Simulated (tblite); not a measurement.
Geometry relaxation of C$_{3}$H$_{3}$F$_{2}$NSi

System: C$_{3}$H$_{3}$F$_{2}$NSi.
Method: GFN2-xTB geometry optimisation, gas phase (tblite 0.8.0).

It belongs to a series of runs on one base structure; here: constitutional isomer.

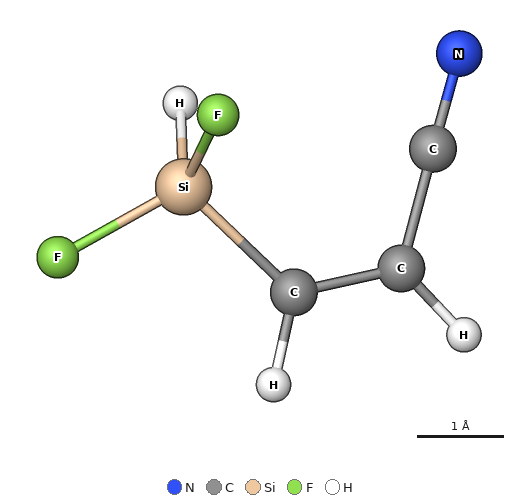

Figure 1. The structure as given in the input (ball-and-stick view, seen at a tilt). Bond lengths as drawn: C–C 1.33 to 1.45 Å, C–H 1.09 to 1.11 Å, C–N 1.16 Å, C–Si 1.82 Å, F–Si 1.67 to 1.70 Å and H–Si 1.46 Å.

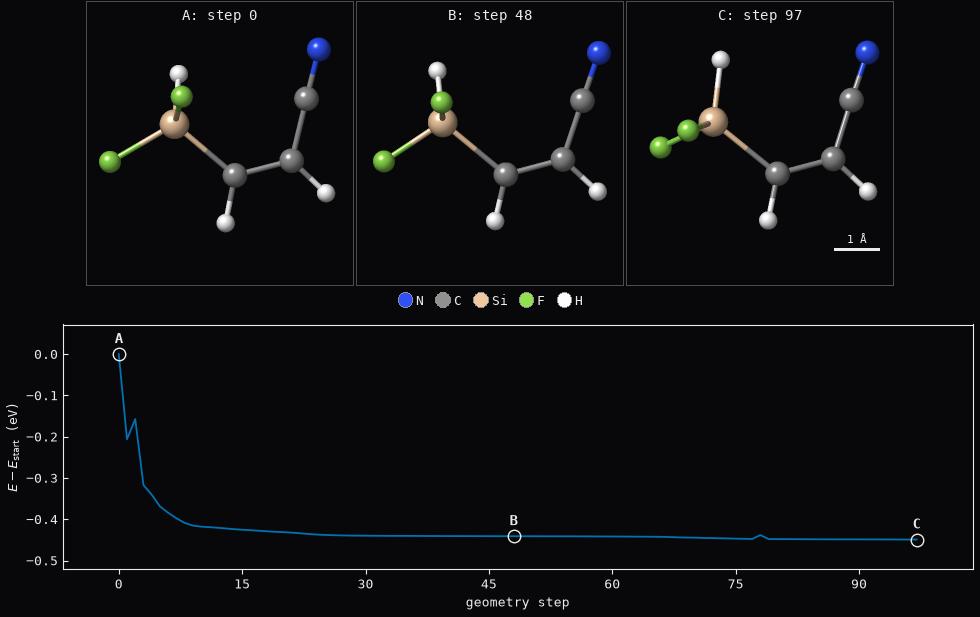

Figure 2. Frames of the relaxation (ball-and-stick view, seen at a tilt) above the curves, on which the letters mark them (steps are counted from 0).

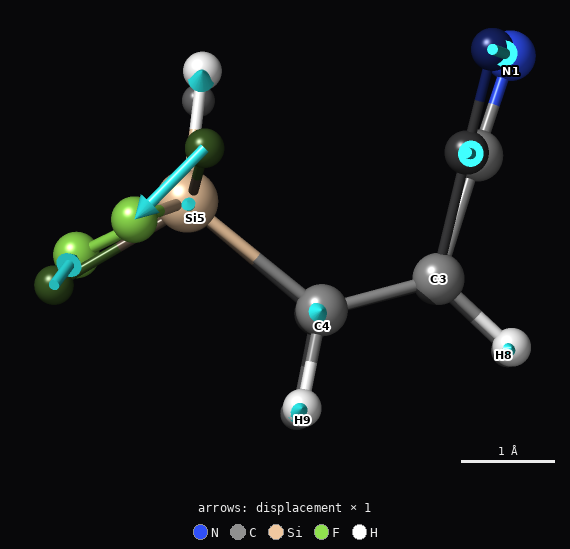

Figure 3. Start (faint) and end (solid) with the displacements as teal arrows, at true length (ball-and-stick view, seen at a tilt). The two geometries are laid on each other by the best rigid fit. F7 moves most after the best rigid fit: 1.08 Å. Largest moves by element: F 1.08 Å, H 0.83 Å, N 0.76 Å, C 0.41 Å, Si 0.12 Å. Distances before and after: Si5–F6 1.699 → 1.599 Å, Si5–F7 1.673 → 1.599 Å, C4–Si5 1.823 → 1.879 Å, C2–C3 1.454 → 1.409 Å. Among the angles that change: C4–Si5–H10 109.2° → 120.0°, F6–Si5–F7 111.4° → 102.1°, C2–C3–H8 120.5° → 114.4°. The energy falls by 0.449 eV in 97 geometry steps. Largest force component: 2.3 eV/Å at the start, 0.007 eV/Å at the end. (Atoms are counted from 1 in the order of the input.)

The input that produced these results follows, with the program's output.

Input file
```
{"job": {"kind": "relax", "xc": "GFN2-xTB", "basis": "xTB"}, "charge": 0, "multiplicity": 1}
N      1.135600     2.445700    -0.399900
C      1.256800     1.310500    -0.203300
C      1.416800    -0.107200     0.076000
C      0.317200    -0.844100     0.140800
Si    -1.381600    -0.212600    -0.054500
F     -2.437300    -1.543400    -0.049200
F     -1.725100     0.845600     1.194700
H      2.406700    -0.533500     0.211400
H      0.486300    -1.919600     0.354500
H     -1.466600     0.563200    -1.293000
```

The first line tells a small driver script what to run in tblite; the rest is the geometry in Å.

Run as:
```bash
OMP_NUM_THREADS=1 python <driver script> task.json out
```

The program's output
```
step      E/eV     max force
  0    -601.43193    2.377
  1    -601.63789    2.925
  2    -601.58913    5.102
  3    -601.74910    0.879
  4    -601.77224    0.536
  5    -601.80062    0.669
  6    -601.81615    0.445
  7    -601.82930    0.302
  8    -601.84069    0.422
  9    -601.84714    0.215
 10    -601.84974    0.144
 11    -601.85098    0.126
 12    -601.85244    0.180
 13    -601.85413    0.172
 14    -601.85587    0.133
 15    -601.85727    0.106
 16    -601.85842    0.140
 17    -601.85967    0.139
 18    -601.86101    0.121
 19    -601.86216    0.101
 20    -601.86313    0.114
 21    -601.86425    0.129
 22    -601.86573    0.133
 23    -601.86743    0.137
 24    -601.86887    0.099
 25    -601.86979    0.089
 26    -601.87040    0.076
 27    -601.87099    0.075
 28    -601.87137    0.048
 29    -601.87155    0.037
 30    -601.87168    0.033
 31    -601.87184    0.038
 32    -601.87199    0.033
 33    -601.87207    0.025
 34    -601.87212    0.023
 35    -601.87216    0.023
 36    -601.87225    0.032
 37    -601.87238    0.042
 38    -601.87249    0.032
 39    -601.87254    0.018
 40    -601.87258    0.020
 41    -601.87262    0.018
 42    -601.87268    0.031
 43    -601.87275    0.031
 44    -601.87282    0.031
 45    -601.87287    0.027
 46    -601.87292    0.020
 47    -601.87296    0.019
 48    -601.87298    0.018
 49    -601.87300    0.016
 50    -601.87303    0.015
 51    -601.87307    0.021
 52    -601.87312    0.025
 53    -601.87315    0.018
 54    -601.87318    0.018
 55    -601.87321    0.026
 56    -601.87327    0.035
 57    -601.87335    0.040
 58    -601.87344    0.036
 59    -601.87353    0.027
 60    -601.87362    0.036
 61    -601.87374    0.055
 62    -601.87389    0.061
 63    -601.87401    0.038
 64    -601.87412    0.025
 65    -601.87425    0.053
 66    -601.87450    0.093
 67    -601.87499    0.137
 68    -601.87566    0.116
 69    -601.87619    0.102
 70    -601.87638    0.153
 71    -601.87713    0.069
 72    -601.87741    0.057
 73    -601.87789    0.152
 74    -601.87824    0.131
 75    -601.87886    0.062
 76    -601.87919    0.076
 77    -601.87967    0.083
 78    -601.87013    0.478
 79    -601.87985    0.116
 80    -601.87986    0.048
 81    -601.87999    0.028
 82    -601.88006    0.032
 83    -601.88019    0.042
 84    -601.88029    0.044
 85    -601.88042    0.050
 86    -601.88048    0.048
 87    -601.88054    0.019
 88    -601.88052    0.051
 89    -601.88058    0.031
 90    -601.88061    0.039
 91    -601.88065    0.031
 92    -601.88067    0.052
 93    -601.88075    0.021
 94    -601.88082    0.014
 95    -601.88094    0.044
 96    -601.88101    0.013
 97    -601.88105    0.009
```

Trajectory as extended XYZ (Å, eV, eV/Å), 11 of the 98 frames kept, from step=0 to step=97
```
10
Properties=species:S:1:pos:R:3:forces:R:3 step=0 energy=-601.43193
N     1.1356    2.4457   -0.3999    0.1540  -1.6800   0.2240
C     1.2568    1.3105   -0.2033    0.4930   0.3300   0.1330
C     1.4168   -0.1072    0.0760    0.0010   1.6310  -0.4020
C     0.3172   -0.8441    0.1408    0.8980  -1.9150   0.6900
Si   -1.3816   -0.2126   -0.0545   -2.3230   0.3590   0.3540
F    -2.4373   -1.5434   -0.0492    1.3400   1.8670   0.1410
F    -1.7251    0.8456    1.1947    0.1700  -1.3670  -1.2860
H     2.4067   -0.5335    0.2114   -0.0950   0.4060  -0.0920
H     0.4863   -1.9196    0.3545   -0.2610   0.6240  -0.1460
H    -1.4666    0.5632   -1.2930   -0.3770  -0.2540   0.3840
10
Properties=species:S:1:pos:R:3:forces:R:3 step=10 energy=-601.84974
N     1.1706    2.4009   -0.4013    0.0430  -0.0180   0.0010
C     1.2912    1.2820   -0.1804    0.0510   0.0240  -0.0110
C     1.4236   -0.0968    0.0821    0.0320  -0.0290  -0.0020
C     0.3487   -0.8847    0.1754   -0.0760   0.0710  -0.0990
Si   -1.3742   -0.1830   -0.0963   -0.0420  -0.0200  -0.0130
F    -2.4015   -1.4022   -0.0010   -0.0220  -0.0060  -0.0100
F    -1.7884    0.7214    1.1524   -0.0190  -0.0280  -0.0120
H     2.4377   -0.4541    0.1943    0.0660  -0.0250   0.0580
H     0.4825   -1.9435    0.3666    0.0150   0.0940   0.0050
H    -1.5813    0.5646   -1.3142   -0.0480  -0.0630   0.0820
10
Properties=species:S:1:pos:R:3:forces:R:3 step=19 energy=-601.86216
N     1.2222    2.4109   -0.4067    0.0940   0.0270  -0.0240
C     1.3500    1.2919   -0.1924   -0.0850  -0.0080   0.0080
C     1.4444   -0.0884    0.0755   -0.0390  -0.0250   0.0540
C     0.3517   -0.8555    0.1481   -0.0830   0.0140  -0.0120
Si   -1.3940   -0.1935   -0.1004   -0.0060   0.0270  -0.0280
F    -2.4167   -1.4179    0.0016    0.0760  -0.0140  -0.0020
F    -1.8159    0.6895    1.1614    0.0150  -0.0210  -0.0060
H     2.4442   -0.4696    0.2385    0.0270  -0.0100  -0.0190
H     0.4789   -1.9106    0.3604    0.0130   0.0320  -0.0060
H    -1.6560    0.5478   -1.3086   -0.0120  -0.0220   0.0340
10
Properties=species:S:1:pos:R:3:forces:R:3 step=29 energy=-601.87155
N     1.3537    2.4290   -0.4348    0.0160   0.0110   0.0100
C     1.3868    1.3094   -0.1896   -0.0170  -0.0120  -0.0300
C     1.4302   -0.0710    0.0901    0.0030   0.0010   0.0040
C     0.3319   -0.8302    0.1337    0.0070   0.0060   0.0180
Si   -1.4207   -0.1958   -0.1082    0.0120  -0.0140   0.0050
F    -2.3728   -1.4750   -0.0002   -0.0040   0.0000   0.0020
F    -1.8362    0.6557    1.1775   -0.0250  -0.0050  -0.0230
H     2.4221   -0.4706    0.2655    0.0120   0.0010  -0.0030
H     0.4611   -1.8850    0.3470   -0.0160   0.0080  -0.0120
H    -1.7473    0.5382   -1.3034    0.0120   0.0040   0.0300
10
Properties=species:S:1:pos:R:3:forces:R:3 step=39 energy=-601.87254
N     1.3792    2.4318   -0.4364   -0.0050   0.0130  -0.0050
C     1.3919    1.3106   -0.1974    0.0090  -0.0060  -0.0020
C     1.4293   -0.0694    0.0848   -0.0020   0.0030   0.0150
C     0.3306   -0.8272    0.1391   -0.0010   0.0050   0.0020
Si   -1.4246   -0.2000   -0.1023    0.0020   0.0010  -0.0010
F    -2.3676   -1.4865   -0.0013   -0.0010   0.0020  -0.0080
F    -1.8686    0.6510    1.1738    0.0020  -0.0120   0.0030
H     2.4217   -0.4689    0.2593    0.0060  -0.0060  -0.0160
H     0.4613   -1.8824    0.3490   -0.0150   0.0060   0.0090
H    -1.7444    0.5459   -1.2912    0.0050  -0.0060   0.0010
10
Properties=species:S:1:pos:R:3:forces:R:3 step=48 energy=-601.87298
N     1.3889    2.4334   -0.4413   -0.0030   0.0070   0.0020
C     1.3991    1.3125   -0.2003    0.0040  -0.0100  -0.0140
C     1.4312   -0.0676    0.0827   -0.0070  -0.0020   0.0060
C     0.3290   -0.8195    0.1489   -0.0020  -0.0060  -0.0050
Si   -1.4273   -0.1993   -0.0978    0.0010   0.0040   0.0020
F    -2.3642   -1.4915   -0.0124    0.0040   0.0030  -0.0110
F    -1.8892    0.6376    1.1810    0.0020  -0.0010   0.0030
H     2.4229   -0.4747    0.2437    0.0020   0.0060   0.0040
H     0.4553   -1.8746    0.3614    0.0020  -0.0020   0.0070
H    -1.7369    0.5484   -1.2883   -0.0030   0.0020   0.0060
10
Properties=species:S:1:pos:R:3:forces:R:3 step=58 energy=-601.87344
N     1.3977    2.4321   -0.4545   -0.0090   0.0180  -0.0130
C     1.4017    1.3106   -0.2168    0.0150  -0.0330  -0.0040
C     1.4314   -0.0677    0.0759   -0.0130  -0.0090   0.0180
C     0.3287   -0.8171    0.1576   -0.0130   0.0050   0.0140
Si   -1.4269   -0.1971   -0.0935   -0.0130   0.0030  -0.0070
F    -2.3574   -1.4958   -0.0468   -0.0040  -0.0030   0.0050
F    -1.9038    0.6153    1.1959    0.0050  -0.0130  -0.0010
H     2.4222   -0.4754    0.2399    0.0150   0.0100   0.0030
H     0.4518   -1.8683    0.3925    0.0090   0.0100  -0.0170
H    -1.7365    0.5679   -1.2726    0.0080   0.0120   0.0030
10
Properties=species:S:1:pos:R:3:forces:R:3 step=68 energy=-601.87566
N     1.4181    2.4064   -0.5696   -0.0120   0.1110  -0.0330
C     1.4114    1.2995   -0.2736    0.0240  -0.0800   0.0210
C     1.4309   -0.0624    0.0845   -0.0590  -0.0350   0.0010
C     0.3241   -0.8030    0.1883   -0.0150  -0.0170   0.0020
Si   -1.4329   -0.1909   -0.0827   -0.0160   0.0190   0.0240
F    -2.3375   -1.5083   -0.1687    0.0230   0.0690  -0.0070
F    -1.9537    0.4979    1.2643    0.0100  -0.0400  -0.0700
H     2.4169   -0.4692    0.2705    0.0480   0.0010   0.0040
H     0.4459   -1.8461    0.4611   -0.0100   0.0280  -0.0050
H    -1.7144    0.6807   -1.1967    0.0080  -0.0560   0.0630
10
Properties=species:S:1:pos:R:3:forces:R:3 step=78 energy=-601.87013
N     1.5079    2.2970   -0.9415   -0.0340  -0.2180   0.1080
C     1.4523    1.2481   -0.4772    0.0200   0.0840  -0.0660
C     1.4294   -0.0465    0.0869   -0.0480   0.0510  -0.0200
C     0.3099   -0.7384    0.3171    0.0450  -0.0240   0.0290
Si   -1.4466   -0.1665   -0.0211   -0.4020  -0.1110   0.1000
F    -2.2341   -1.4382   -0.6286    0.2210   0.3860   0.1740
F    -2.1671    0.0206    1.4115    0.1850  -0.0430  -0.4320
H     2.4099   -0.4451    0.3230    0.0060   0.0110  -0.0040
H     0.4166   -1.7278    0.7561    0.0050   0.0760  -0.0440
H    -1.6693    1.0014   -0.8488    0.0020  -0.2100   0.1540
10
Properties=species:S:1:pos:R:3:forces:R:3 step=87 energy=-601.88054
N     1.4824    2.2952   -0.9251   -0.0090   0.0160  -0.0040
C     1.4439    1.2434   -0.4703    0.0030  -0.0160   0.0010
C     1.4316   -0.0511    0.0866   -0.0020  -0.0060   0.0020
C     0.3142   -0.7448    0.3170    0.0040   0.0030  -0.0020
Si   -1.4418   -0.1667   -0.0193   -0.0050   0.0000   0.0100
F    -2.2373   -1.4184   -0.6167    0.0120  -0.0020   0.0060
F    -2.1598    0.0441    1.3940    0.0020  -0.0020  -0.0130
H     2.4150   -0.4459    0.3158    0.0040  -0.0050   0.0020
H     0.4249   -1.7351    0.7460   -0.0050  -0.0010   0.0000
H    -1.6643    0.9841   -0.8506   -0.0040   0.0130  -0.0020
10
Properties=species:S:1:pos:R:3:forces:R:3 step=97 energy=-601.88105
N     1.4843    2.2467   -1.0297    0.0010  -0.0030   0.0010
C     1.4504    1.2157   -0.5289   -0.0010   0.0070  -0.0030
C     1.4348   -0.0516    0.0872   -0.0020  -0.0010  -0.0010
C     0.3126   -0.7221    0.3583   -0.0020  -0.0030   0.0000
Si   -1.4422   -0.1534    0.0000   -0.0050  -0.0060   0.0050
F    -2.1756   -1.3610   -0.7493    0.0040   0.0070   0.0030
F    -2.2195   -0.1042    1.3967    0.0020  -0.0030  -0.0030
H     2.4165   -0.4448    0.3267    0.0020  -0.0010   0.0010
H     0.4161   -1.6921    0.8336    0.0000   0.0000   0.0010
H    -1.6686    1.0712   -0.7170    0.0010   0.0010  -0.0050
```

Results in brief

- outcome: converged
- total energy: −601.8810 eV
- hardware: 1 CPU thread, shared host
- peak memory: 0.18 GiB

The GFN2-xTB geometry optimisation behind this (10 atoms in its input) took 0.49 s of wall time on one thread of Arm Neoverse V1. The machine was shared with other jobs, which can slow a run.
